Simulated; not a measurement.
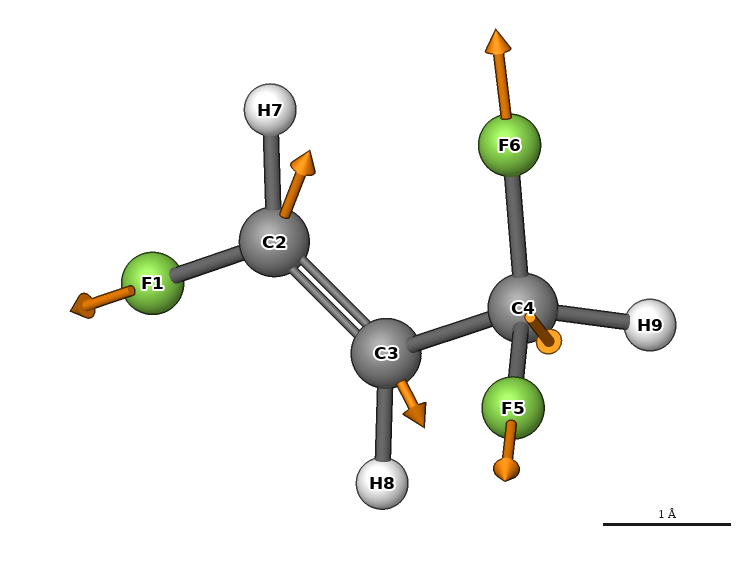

Arrows show the forces on the atoms, 2 Å of arrow for 1 eV/Å; forces under a tenth of the largest aren't drawn. Level of theory: r2SCAN-D4/def2-TZVPP.

Q: On which atom is the force largest, and how large is it?

A: On C4: 0.45 eV/Å.

List the force components in the frame of the picture (x right, y up, z towards the viewer), in eV/Å.

| atom | Fx | Fy | Fz |
| --- | --- | --- | --- |
| F1 | −0.25 | −0.08 | −0.22 |
| C2 | 0.10 | 0.26 | 0.16 |
| C3 | 0.10 | −0.19 | 0.03 |
| C4 | 0.10 | −0.12 | −0.43 |
| F5 | −0.03 | −0.23 | 0.33 |
| F6 | −0.04 | 0.36 | 0.12 |
| H7 | −0.01 | 0.00 | −0.01 |
| H8 | 0.00 | 0.00 | 0.01 |
| H9 | 0.03 | 0.00 | 0.01 |

Timing: the r2SCAN-D4/def2-TZVPP single point behind this (9 atoms in its input) took 2.8 s (wall time) on 4 threads of Arm Neoverse V2. The host was shared with other jobs. The program was a development build.
